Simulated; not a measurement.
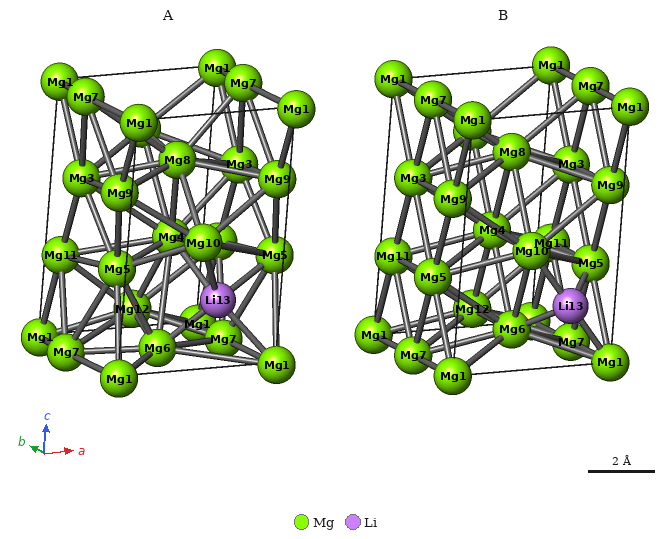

Two geometries of a defect cell of composition LiMg$_{12}$, drawn at one scale. One is the start of a relaxation, the other its converged end. Style: ball-and-stick. Shown: the cell of the calculation, reduced to other axes, slightly off an axis. Lengths and directions refer to the drawn axes.

All numbers below come from DFT PBE, scalar-relativistic, plane waves, PAW. Settings: plane-wave cutoff 420 eV; k-point mesh 4 × 3 × 4; occupations gaussian; smearing width 0.1 eV; no spin polarisation; atoms relaxed in a fixed cell; force threshold 0.03 eV/Å; at most 60 steps.

Q: Which geometry has the lower energy?

A: Structure A is the relaxed one. It is an interstitial Li in hcp Mg. The run was meant to prepare an end point of a later path (interstitial hop) calculation, from a guessed geometry; whether the relaxed structure still is that end point isn't judged here. A Mg atom moves most: 0.83 Å roughly along [−3 1 −2]. Largest moves by element: Mg 0.83 Å, Li 0.77 Å. The cell doesn't change. Among the contacts that change: Mg–Mg 3.210 → 4.398 Å, Li–Mg 3.915 → 2.868 Å, Mg–Mg 4.531 → 3.568 Å, Li–Mg 2.262 → 2.985 Å. Among the angles between lasting bonds that change: Mg–Li–Mg 179.8° → 132.7°, Mg–Li–Mg 89.8° → 129.7°, Mg–Li–Mg 178.7° → 140.6°. After 9 geometry steps the energy has fallen by 1.171 eV per cell of the calculation. The largest force component goes from 1.3 to 0.0059 eV/Å. The run took 57 s on 4 threads of Intel(R) Xeon(R) CPU @ 2.80GHz (Skylake/Cascade Lake), with other jobs on the host, peak memory 0.98 GiB.

Limits of the set-up: the periodic images lie only 5.2 Å apart, so the values are limited by the cell's size.
